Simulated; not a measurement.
Input file:

```
crystal:
  periodic: [false, false, false]
  atoms:
    - {symbol: N, position_ang: [-0.277869, -1.506056, 0.056474]}
    - {symbol: C, position_ang: [-0.275447, -0.327651, -0.431154]}
    - {symbol: Si, position_ang: [0.820555, 0.979919, 0.315870]}
    - {symbol: H, position_ang: [-0.901859, -2.125806, -0.463852]}
    - {symbol: H, position_ang: [-0.866484, -0.053939, -1.318396]}
    - {symbol: H, position_ang: [0.278519, 2.351412, 0.130044]}
    - {symbol: H, position_ang: [1.222586, 0.682130, 1.711014]}
basis:
  gaussian: {orbitals: def2-TZVPP}
magnetization: {spin_polarized: true, initial_magnetization: 1}
hamiltonian: {xc: pbe0, dispersion: d4}
output: {orbitals: {seedname: orbitals}}
```

Launched as:

```sh
dft run in.yaml --threads 2 --pin off --events-out ev --progress --plain --max-ram 4352MiB
```

Geometry: PBE0-D4/def2-TZVP.

All numbers below come from UKS PBE0-D4/def2-TZVPP.

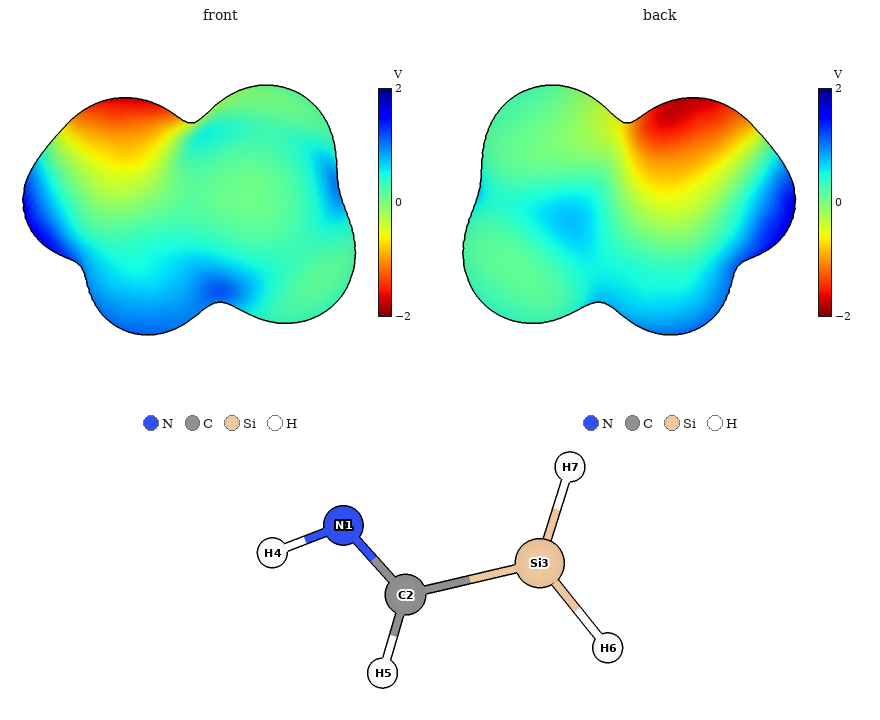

CH4NSi (SMILES [NH]C=[SiH2]) (doublet). The electrostatic potential painted on the density surface at 0.002 e/bohr³, seen from the front and from behind; red is negative and blue positive. The bare structure is drawn below in the same view.

Describe the electrostatic potential map.

Answer. The most negative region (about −1.8 V) lies over N1, the most positive (about +1.6 V) over H4. N1 is a likely acceptor of a hydrogen bond.

Timing: the PBE0-D4/def2-TZVPP run behind this (7 atoms in its input) took 4.3 s (wall time) on 2 threads of Arm Neoverse V1. The host was shared, and the program was a development build.
